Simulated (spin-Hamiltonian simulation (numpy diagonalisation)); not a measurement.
# Angular dependence of the EPR lines of Cu²⁺

Each point is a computed resonance of Cu²⁺ in an elongated octahedron at 9.5 GHz for one direction of the field in the zx plane; larger points absorb more strongly. Spin S = 1/2; g = 2.0649, 2.1046 and 2.3393 along x, y and z; A⊥(⁶³Cu) = −29.3 MHz and A∥(⁶³Cu) = −605 MHz.

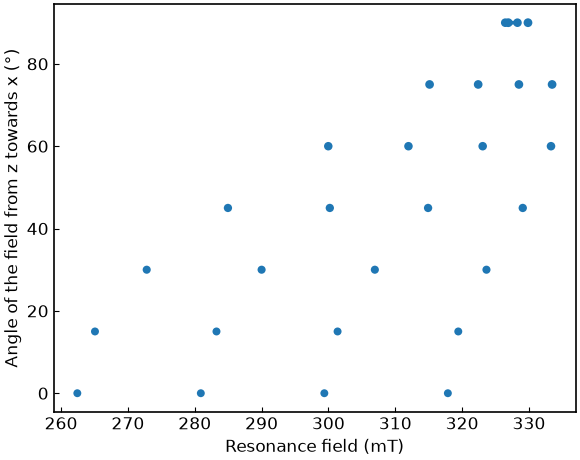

The ⁶³Cu nucleus, with spin 3/2, splits the resonance into four; weaker points in between are transitions in which the nuclear spin turns as well. With the field along z the lines run from 262.4 to 317.9 mT, so |A| = g μ_B ΔB/h = 605 MHz for a mean step of 18.48 mT.
